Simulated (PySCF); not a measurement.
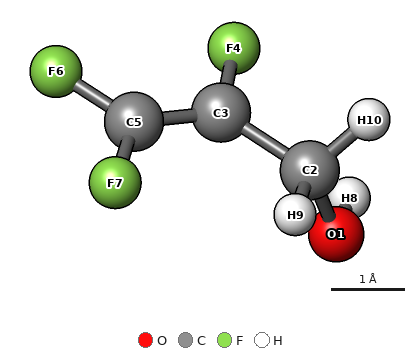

The input geometry (ball-and-stick view, seen at a tilt; atoms are numbered from 1 in the order of the input). Bond lengths as drawn: C–C 1.33 to 1.51 Å, C–F 1.32 to 1.35 Å, C–H 1.09 to 1.10 Å, C–O 1.40 Å and H–O 0.97 Å.

**NMR shielding calculation of C₃H₃F₃O**

System: C₃H₃F₃O, SMILES OCC(F)=C(F)F.
Method: GIAO PBE0/pcSseg-1 NMR shielding, non-relativistic, gas phase (PySCF 2.14.0).

The geometry comes from this level: GFN2-xTB. Figures and captions count atoms from 1; the log counts them from 0 in places.

Input file
```
{"job": {"kind": "nmr", "xc": "PBE0", "basis": "pcSseg-1"}, "charge": 0, "multiplicity": 1}
O     -1.591904    -0.868313     0.701758
C     -0.961033    -0.122371    -0.303182
C      0.372838     0.415167     0.144389
F      0.302725     1.360365     1.106163
C      1.563920     0.017521    -0.281864
F      2.733355     0.483006     0.122861
F      1.723056    -0.899568    -1.224465
H     -1.729797    -0.309800     1.477199
H     -0.816869    -0.797665    -1.148131
H     -1.587408     0.726313    -0.617257
```

The first line tells a small driver script what to run in PySCF; the rest is the geometry in Å.

Machine: 1 CPU thread, shared host.

Launch command:
```bash
OMP_NUM_THREADS=1 python <driver script> task.json out
```

What the program printed
```
coarse grid: 9464 points
cycle   1  E = -490.0695405857  dE =  1.151e+00  |g| = 9.158e-01  |ddm| = 2.828e+00
cycle   2  E = -489.8733038089  dE =  1.962e-01  |g| = 1.417e+00  |ddm| = 1.616e+00
cycle   3  E = -490.2109223910  dE = -3.376e-01  |g| = 7.413e-02  |ddm| = 1.084e+00
cycle   4  E = -490.2116770221  dE = -7.546e-04  |g| = 4.232e-02  |ddm| = 8.506e-02
cycle   5  E = -490.2119484676  dE = -2.714e-04  |g| = 1.289e-02  |ddm| = 4.181e-02
cycle   6  E = -490.2119757068  dE = -2.724e-05  |g| = 2.704e-03  |ddm| = 1.045e-02
cycle   7  E = -490.2119772047  dE = -1.498e-06  |g| = 9.119e-04  |ddm| = 2.414e-03
final grid: 95760 points
cycle   8  E = -490.2809452428  dE = -3.017e-05  |g| = 8.689e-03  |ddm| = 1.962e-02
cycle   9  E = -490.2809290223  dE =  1.622e-05  |g| = 1.308e-02  |ddm| = 1.353e-02
cycle  10  E = -490.2809593421  dE = -3.032e-05  |g| = 8.695e-04  |ddm| = 8.250e-03
cycle  11  E = -490.2809594783  dE = -1.362e-07  |g| = 2.402e-04  |ddm| = 7.289e-04
cycle  12  E = -490.2809594877  dE = -9.417e-09  |g| = 1.218e-04  |ddm| = 2.602e-04
cycle  13  E = -490.2809594909  dE = -3.184e-09  |g| = 2.096e-05  |ddm| = 1.049e-04
cycle  14  E = -490.2809594910  dE = -8.993e-11  |g| = 5.947e-06  |ddm| = 1.973e-05
```

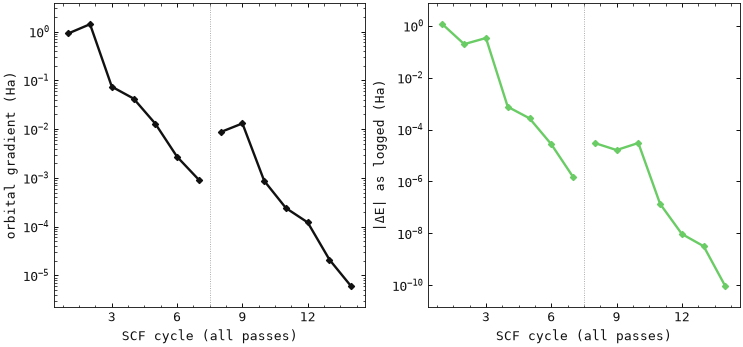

Convergence of the self-consistent field: orbital gradient and size of the energy change against the SCF cycle. The dotted line marks the change from a coarse to the final integration grid. The first 7 cycles use a coarse grid, the final grid takes over at cycle 8, and the field converges after 14 cycles in all.

```
converged SCF energy = -490.2809594910

GIAO shielding tensors (ppm)
atom      isotropic    diamagn.    paramagn.     s11        s22        s33       span
  0 O      305.092     386.699     -81.607    289.161    300.467    325.648     36.486
  1 C      124.001     242.784    -118.783    100.103    115.339    156.562     56.459
  2 C       47.334     252.182    -204.849     11.179     46.759     84.063     72.884
  3 F      373.761     472.728     -98.967    315.481    370.785    435.017    119.536
  4 C       20.326     249.673    -229.347    -39.177     42.613     57.542     96.719
  5 F      276.914     470.291    -193.377    255.658    285.222    289.861     34.203
  6 F      292.936     473.792    -180.856    255.314    297.603    325.891     70.576
  7 H       30.496      31.089      -0.593     21.460     28.678     41.350     19.890
  8 H       27.124      28.685      -1.561     23.132     27.073     31.169      8.037
  9 H       26.811      28.019      -1.209     22.064     26.489     31.879      9.815
```

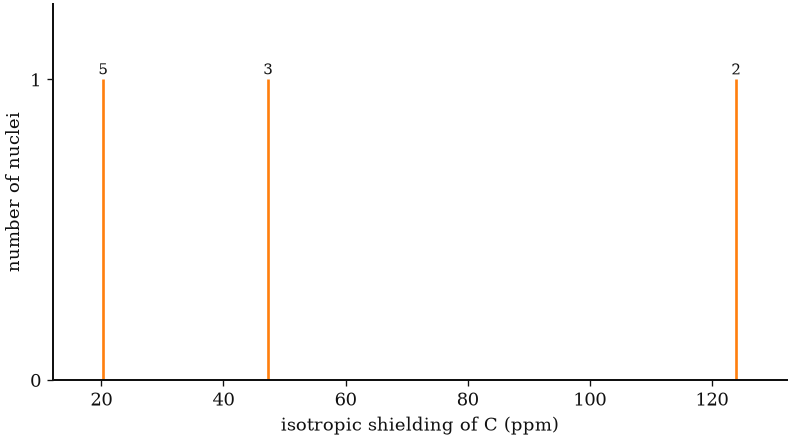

Isotropic shieldings of the carbon nuclei in this fixed geometry, labelled by atom number; shielding grows to the right, so chemical shift grows to the left. The least shielded is C5 (20.3 ppm), the most shielded C2 (124.0 ppm).

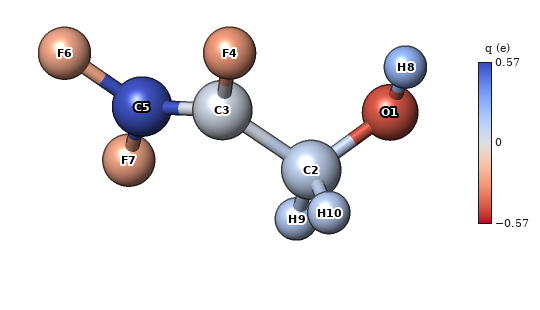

Mulliken charges, as the colour of each atom (ball-and-stick view, seen at a tilt; atoms are numbered from 1 in the order of the input; Mulliken charges depend strongly on the basis). By element: O −0.44, C +0.04 to +0.55, F −0.28 to −0.23 and H +0.13 to +0.24 e.

Results in brief

- outcome: converged
- total energy: −490.280959 hartree
- HOMO: −7.59 eV
- LUMO: 0.23 eV
- dipole moment: 1.31 D
- isotropic shielding, O: 305.1 ppm
- isotropic shielding, C: 20.3 to 124.0 ppm
- isotropic shielding, F: 276.9 to 373.8 ppm
- isotropic shielding, H: 26.8 to 30.5 ppm
- wall time: 8.6 s
- peak memory: 0.63 GiB

Hardware used: one thread of Arm Neoverse V2. The machine was shared with other jobs.
